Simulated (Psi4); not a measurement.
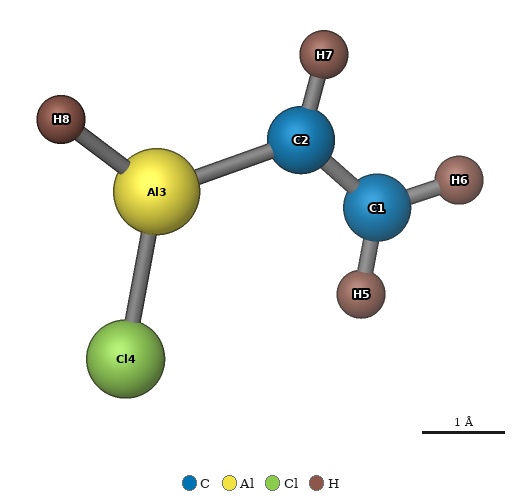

Figure 1. The structure (ball-and-stick view, seen at an oblique angle; atoms are numbered from 1 in the order of the input). Sticks mark near contacts. Bond lengths as drawn: Al–C 1.93 Å, Al–Cl 2.10 Å, Al–H 1.58 Å, C–C 1.34 Å and C–H 1.09 Å.

# Energy and gradient calculation, with input and output: C$_{2}$H$_{4}$AlCl

C$_{2}$H$_{4}$AlCl, SMILES C=[CH][AlH][Cl], computed with PBE/def2-TZVP, RKS (Psi4 1.11).

The geometry comes from this level: PBE0-D4/def2-TZVP.

**The input (calc.inp)**
```
memory 1.6 GB

molecule m {
  C     -0.360500     1.303800    -0.310600
  C      0.455600     0.478900     0.350300
  Al     0.279600    -1.437300     0.212700
  Cl    -1.264200    -2.156100    -1.022900
  H     -1.156200     0.930300    -0.951000
  H     -0.276800     2.387000    -0.246600
  H      1.226800     0.936000     0.970800
  H      1.187800    -2.499800     0.941600
  symmetry c1
}

set {
  basis def2-TZVP
  scf_type df
  guess sap
}

E = gradient('pbe')
```

Machine: 1 thread of Intel Xeon (Granite Rapids), 16 GiB of memory available, shared host.

Command:
```bash
psi4 calc.inp calc.out -n 1
```

**The program's output**
```
Psi4 1.11 release

gradient() will perform analytic gradient computation.

   => Loading Basis Set <=

    Name: DEF2-TZVP
    Role: ORBITAL
    Keyword: BASIS

         ---------------------------------------------------------
                                   SCF
                              RKS Reference
                        1 Threads,   1525 MiB Core
         ---------------------------------------------------------

  ==> Geometry <==

    Molecular point group: c1
    Full point group: C1

    Geometry (in Angstrom), charge = 0, multiplicity = 1:

       Center              X                  Y                   Z               Mass
    ------------   -----------------  -----------------  -----------------  -----------------
         C            0.023279231323     2.315308964173     0.009841552058    12.000000000000
         C            0.839379231323     1.490408964173     0.670741552058    12.000000000000
         AL           0.663379231323    -0.425791035827     0.533141552058    26.981538530000
         CL          -0.880420768677    -1.144591035827    -0.702458447942    34.968852682000
         H           -0.772420768677     1.941808964173    -0.630558447942     1.007825032230
         H            0.106979231323     3.398508964173     0.073841552058     1.007825032230
         H            1.610579231323     1.947508964173     1.291241552058     1.007825032230
         H            1.571579231323    -1.488291035827     1.262041552058     1.007825032230

  Running in c1 symmetry.

  Rotational constants: A =      0.28788  B =      0.08789  C =      0.06733 [cm^-1]
  Rotational constants: A =   8630.52959  B =   2634.93917  C =   2018.64093 [MHz]
  Nuclear repulsion =  172.957670444223368

  Charge       = 0
  Multiplicity = 1
  Electrons    = 46
  Nalpha       = 23
  Nbeta        = 23

  ==> Algorithm <==

  SCF Algorithm Type is DF.
  DIIS enabled.
  MOM disabled.
  Fractional occupation disabled.
  Guess Type is SAP.
  Energy threshold   = 1.00e-08
  Density threshold  = 1.00e-08
  Integral threshold = 1.00e-12

  ==> Primary Basis <==

  Basis Set: DEF2-TZVP
    Blend: DEF2-TZVP
    Number of shells: 64
    Number of basis functions: 160
    Number of Cartesian functions: 180
    Spherical Harmonics?: true
    Max angular momentum: 3

  ==> DFT Potential <==

   => LibXC <=

    Version 7.1.2

   => Composite Functional: PBE <=

    PBE GGA Exchange-Correlation Functional

    Deriv               =              1
    GGA                 =           TRUE
    Meta                =          FALSE

    Exchange Hybrid     =          FALSE
    MP2 Hybrid          =          FALSE

   => Exchange Functionals <=

    1.0000     XC_GGA_X_PBE

   => Correlation Functionals <=

    1.0000     XC_GGA_C_PBE

   => LibXC Density Thresholds  <==

    XC_GGA_C_PBE:  1.00E-12
    XC_GGA_X_PBE:  1.00E-15

   => Molecular Quadrature <=

    Radial Scheme          =       TREUTLER
    Pruning Scheme         =           NONE
    Nuclear Scheme         =       TREUTLER

    Blocking Scheme        =         OCTREE
    BS radius alpha        =              1
    Pruning alpha          =              1
    Radial Points          =             75
    Spherical Points       =            302
    Total Points           =         173016
    Total Blocks           =           1346
    Max Points             =            256
    Max Functions          =            155
    Weights Tolerance      =       1.00E-15

   => Loading Basis Set <=

    Name: (DEF2-TZVP AUX)
    Role: JKFIT
    Keyword: DF_BASIS_SCF

  ==> Integral Setup <==

  DFHelper Memory: AOs need 0.095 GiB; user supplied 0.523 GiB.
  SCF_SUBTYPE=INCORE selected. In-core MEM_DF algorithm will be used.
  Using in-core AOs.

  ==> MemDFJK: Density-Fitted J/K Matrices <==

    J tasked:                   Yes
    K tasked:                    No
    wK tasked:                   No
    Memory [MiB]:               535
    Algorithm:                 Core
    Schwarz Cutoff:           1E-12
    Mask sparsity (%):       3.7188
    Fitting Condition:        1E-10

   => Auxiliary Basis Set <=

  Basis Set: (DEF2-TZVP AUX)
    Blend: DEF2-UNIVERSAL-JKFIT
    Number of shells: 150
    Number of basis functions: 478
    Number of Cartesian functions: 568
    Spherical Harmonics?: true
    Max angular momentum: 4

  Cached 100.0% of DFT collocation blocks in 0.595 [GiB].

  Minimum eigenvalue in the overlap matrix is 1.9565492927E-04.
  Reciprocal condition number of the overlap matrix is 2.6700386147E-05.
    Using symmetric orthogonalization.

  ==> Pre-Iterations <==

  ==> SAP guess <==

   => Molecular Quadrature <=

    Radial Scheme          =       TREUTLER
    Pruning Scheme         =           NONE
    Nuclear Scheme         =       TREUTLER

    Blocking Scheme        =         OCTREE
    BS radius alpha        =              1
    Pruning alpha          =              1
    Radial Points          =             75
    Spherical Points       =            302
    Total Points           =         173013
    Total Blocks           =           1345
    Max Points             =            256
    Max Functions          =            155
    Weights Tolerance      =       1.00E-15

   -------------------------------------------------------
    Irrep   Nso     Nmo     Nalpha   Nbeta   Ndocc  Nsocc
   -------------------------------------------------------
     A        160     160      23      23      23       0
   -------------------------------------------------------
    Total     160     160      23      23      23       0
   -------------------------------------------------------

  ==> Iterations <==

                           Total Energy        Delta E     RMS |[F,P]|

   @DF-RKS iter   1:  -776.45904329962309   -7.76459e+02   1.49458e-02 DIIS/ADIIS
   @DF-RKS iter   2:  -729.39867603694393    4.70604e+01   4.18512e-02 DIIS/ADIIS
   @DF-RKS iter   3:  -772.69551174751439   -4.32968e+01   1.52437e-02 DIIS/ADIIS
   @DF-RKS iter   4:  -778.25939108690091   -5.56388e+00   9.41645e-03 DIIS/ADIIS
   @DF-RKS iter   5:  -780.24532556789484   -1.98593e+00   6.28699e-03 DIIS/ADIIS
   @DF-RKS iter   6:  -780.83022223993169   -5.84897e-01   2.19645e-03 DIIS/ADIIS
   @DF-RKS iter   7:  -780.80227780687233    2.79444e-02   2.63748e-03 DIIS/ADIIS
   @DF-RKS iter   8:  -780.89434753575688   -9.20697e-02   5.15195e-04 DIIS/ADIIS
   @DF-RKS iter   9:  -780.89891158147304   -4.56405e-03   1.71179e-04 DIIS/ADIIS
   @DF-RKS iter  10:  -780.89926051963573   -3.48938e-04   9.62125e-05 DIIS
   @DF-RKS iter  11:  -780.89939199794867   -1.31478e-04   3.48754e-05 DIIS
   @DF-RKS iter  12:  -780.89941821443472   -2.62165e-05   6.90649e-06 DIIS
   @DF-RKS iter  13:  -780.89941878601871   -5.71584e-07   2.59948e-06 DIIS
   @DF-RKS iter  14:  -780.89941887549674   -8.94780e-08   4.73891e-07 DIIS
   @DF-RKS iter  15:  -780.89941887854798   -3.05124e-09   1.03279e-07 DIIS
   @DF-RKS iter  16:  -780.89941887867781   -1.29830e-10   2.78972e-08 DIIS
   @DF-RKS iter  17:  -780.89941887868849   -1.06866e-11   3.94454e-09 DIIS
  Energy and wave function converged.

  ==> Post-Iterations <==

   Electrons on quadrature grid:
      Ntotal   =   46.0000333288 ; deviation = 3.333e-05

    Orbital Energies [Eh]
    ---------------------

    Doubly Occupied:

       1A   -100.640838     2A    -55.384799     3A     -9.900466
       4A     -9.881592     5A     -9.156488     6A     -6.975125
       7A     -6.972307     8A     -6.971177     9A     -3.945053
      10A     -2.552851    11A     -2.545878    12A     -2.542025
      13A     -0.732559    14A     -0.695692    15A     -0.517783
      16A     -0.424395    17A     -0.383631    18A     -0.356602
      19A     -0.305551    20A     -0.294008    21A     -0.286707
      22A     -0.264399    23A     -0.256472

    Virtual:

      24A     -0.092621    25A     -0.021366    26A     -0.018761
      27A      0.014832    28A      0.036524    29A      0.068977
      30A      0.088170    31A      0.103347    32A      0.119418
      33A      0.124163    34A      0.129558    35A      0.148097
      36A      0.154493    37A      0.183671    38A      0.197097
      39A      0.203002    40A      0.225722    41A      0.227727
      42A      0.233915    43A      0.275541    44A      0.281327
      45A      0.330495    46A      0.345362    47A      0.349146
      48A      0.355313    49A      0.388970    50A      0.393608
      51A      0.417119    52A      0.418168    53A      0.445880
      54A      0.460837    55A      0.487471    56A      0.488117
      57A      0.492383    58A      0.498581    59A      0.549135
      60A      0.550545    61A      0.627065    62A      0.646178
      63A      0.655031    64A      0.670430    65A      0.703216
      66A      0.737437    67A      0.763272    68A      0.792250
      69A      0.800910    70A      0.824990    71A      0.840340
      72A      0.855404    73A      0.898048    74A      0.919801
      75A      0.950011    76A      0.994689    77A      1.013461
      78A      1.034064    79A      1.043107    80A      1.090168
      81A      1.136378    82A      1.173905    83A      1.196468
      84A      1.254761    85A      1.391416    86A      1.409518
      87A      1.500142    88A      1.531145    89A      1.580150
      90A      1.663367    91A      1.684125    92A      1.690390
      93A      1.698022    94A      1.741957    95A      1.754110
      96A      1.763606    97A      1.799019    98A      1.800525
      99A      1.859649   100A      1.861282   101A      1.873787
     102A      1.910212   103A      1.965888   104A      1.997248
     105A      2.008373   106A      2.021301   107A      2.047259
     108A      2.078677   109A      2.094011   110A      2.121185
     111A      2.162077   112A      2.176293   113A      2.201486
     114A      2.238062   115A      2.255213   116A      2.294485
     117A      2.304488   118A      2.346189   119A      2.480288
     120A      2.484367   121A      2.501461   122A      2.585999
     123A      2.623426   124A      2.651010   125A      2.683874
     126A      2.745000   127A      2.758451   128A      2.796191
     129A      2.799405   130A      2.884220   131A      2.976101
     132A      3.042202   133A      3.064326   134A      3.080864
     135A      3.101984   136A      3.203846   137A      3.235793
     138A      3.283013   139A      3.352137   140A      3.352326
     141A      3.550527   142A      3.554451   143A      3.625340
     144A      3.942964   145A      4.085855   146A      4.244165
     147A      4.244383   148A      4.470840   149A      4.529070
     150A      4.648041   151A      7.689476   152A      8.996219
     153A      9.193072   154A      9.376189   155A     10.543139
     156A     10.598064   157A     10.819303   158A     21.746818
     159A     22.265871   160A     24.662218

    Final Occupation by Irrep:
              A
    DOCC [    23 ]
    NA   [    23 ]
    NB   [    23 ]

  @DF-RKS Final Energy:  -780.89941887868849

   => Energetics <=

    Nuclear Repulsion Energy =            172.9576704442233677
    One-Electron Energy =               -1422.0037947286350573
    Two-Electron Energy =                 526.9702402133045780
    DFT Exchange-Correlation Energy =     -58.8235348075814386
    Empirical Dispersion Energy =           0.0000000000000000
    VV10 Nonlocal Energy =                  0.0000000000000000
    Total Energy =                       -780.8994188786884934

Computation Completed

Properties will be evaluated at   0.000000,   0.000000,   0.000000 [a0]

Properties computed using the SCF density matrix

 Multipole Moments:

 ------------------------------------------------------------------------------------
     Multipole            Electronic (a.u.)      Nuclear  (a.u.)        Total (a.u.)
 ------------------------------------------------------------------------------------

 L = 1.  Multiply by 2.5417464519 to convert [e a0] to [Debye]
 Dipole X            :         -2.2316787            2.5500808            0.3184021
 Dipole Y            :         -6.3113114            6.8795713            0.5682599
 Dipole Z            :         -1.7665037            2.0203277            0.2538241
 Magnitude           :                                                    0.6990893

 ------------------------------------------------------------------------------------

	total time  =         10 seconds =       0.17 minutes

         ------------------------------------------------------------
                                   SCF GRAD
         ------------------------------------------------------------

  ==> Geometry <==

    Molecular point group: c1
    Full point group: C1

    Geometry (in Angstrom), charge = 0, multiplicity = 1:

       Center              X                  Y                   Z               Mass
    ------------   -----------------  -----------------  -----------------  -----------------
         C            0.023279231323     2.315308964173     0.009841552058    12.000000000000
         C            0.839379231323     1.490408964173     0.670741552058    12.000000000000
         AL           0.663379231323    -0.425791035827     0.533141552058    26.981538530000
         CL          -0.880420768677    -1.144591035827    -0.702458447942    34.968852682000
         H           -0.772420768677     1.941808964173    -0.630558447942     1.007825032230
         H            0.106979231323     3.398508964173     0.073841552058     1.007825032230
         H            1.610579231323     1.947508964173     1.291241552058     1.007825032230
         H            1.571579231323    -1.488291035827     1.262041552058     1.007825032230

  Nuclear repulsion =  172.957670444223368

  ==> Basis Set <==

  Basis Set: DEF2-TZVP
    Blend: DEF2-TZVP
    Number of shells: 64
    Number of basis functions: 160
    Number of Cartesian functions: 180
    Spherical Harmonics?: true
    Max angular momentum: 3

  ==> DFJKGrad: Density-Fitted SCF Gradients <==

    Gradient:                    1
    J tasked:                  Yes
    K tasked:                   No
    wK tasked:                  No
    Integrals threads:           1
    Memory [MiB]:             1144
    Schwarz Cutoff:          1E-12
    Fitting Condition:       1E-10

   => Auxiliary Basis Set <=

  Basis Set: (DEF2-TZVP AUX)
    Blend: DEF2-UNIVERSAL-JKFIT
    Number of shells: 150
    Number of basis functions: 478
    Number of Cartesian functions: 568
    Spherical Harmonics?: true
    Max angular momentum: 4

  ==> DFT Potential <==

   => LibXC <=

    Version 7.1.2

   => Composite Functional: PBE <=

    PBE GGA Exchange-Correlation Functional

    Deriv               =              1
    GGA                 =           TRUE
    Meta                =          FALSE

    Exchange Hybrid     =          FALSE
    MP2 Hybrid          =          FALSE

   => Exchange Functionals <=

    1.0000     XC_GGA_X_PBE

   => Correlation Functionals <=

    1.0000     XC_GGA_C_PBE

   => LibXC Density Thresholds  <==

    XC_GGA_C_PBE:  1.00E-12
    XC_GGA_X_PBE:  1.00E-15

   => Molecular Quadrature <=

    Radial Scheme          =       TREUTLER
    Pruning Scheme         =           NONE
    Nuclear Scheme         =       TREUTLER

    Blocking Scheme        =         OCTREE
    BS radius alpha        =              1
    Pruning alpha          =              1
    Radial Points          =             75
    Spherical Points       =            302
    Total Points           =         173016
    Total Blocks           =           1346
    Max Points             =            256
    Max Functions          =            155
    Weights Tolerance      =       1.00E-15

  -Total Gradient:
     Atom            X                  Y                   Z
    ------   -----------------  -----------------  -----------------
       1        0.003457956441    -0.003919753495     0.002783383749
       2       -0.003447402678     0.004906160961    -0.002788989885
       3       -0.001679992844     0.000524240304    -0.001355224437
       4        0.003679488676     0.002094751392     0.002946774117
       5        0.003636729796     0.001354470519     0.002933027175
       6       -0.000155483809    -0.005136292067    -0.000111260300
       7       -0.003688988155    -0.001693941038    -0.002957913089
       8       -0.001616356568     0.001999150055    -0.001305147690

	total time  =          2 seconds =       0.03 minutes

    Psi4 run time: 0:00:11.42
```

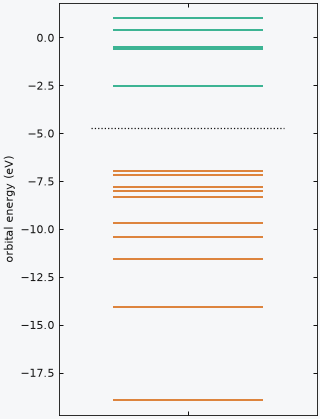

Figure 2. Orbital energies near the frontier; the dotted line parts filled from empty levels, and levels within 0.02 eV of each other stand side by side. Highest filled −6.98 eV, lowest empty −2.52 eV, 4.46 eV apart.

**Results in brief**

```json
{"quantity": "outcome", "value": "converged"}
{"quantity": "total energy", "value": "−780.899419 hartree"}
{"quantity": "basis functions", "value": "160"}
{"quantity": "largest force", "value": "0.340 eV/Å"}
{"quantity": "HOMO", "value": "−6.98 eV"}
{"quantity": "LUMO", "value": "−2.52 eV"}
{"quantity": "dipole moment", "value": "1.78 D"}
{"quantity": "wall time", "value": "12 s"}
{"quantity": "peak memory", "value": "0.92 GiB"}
```
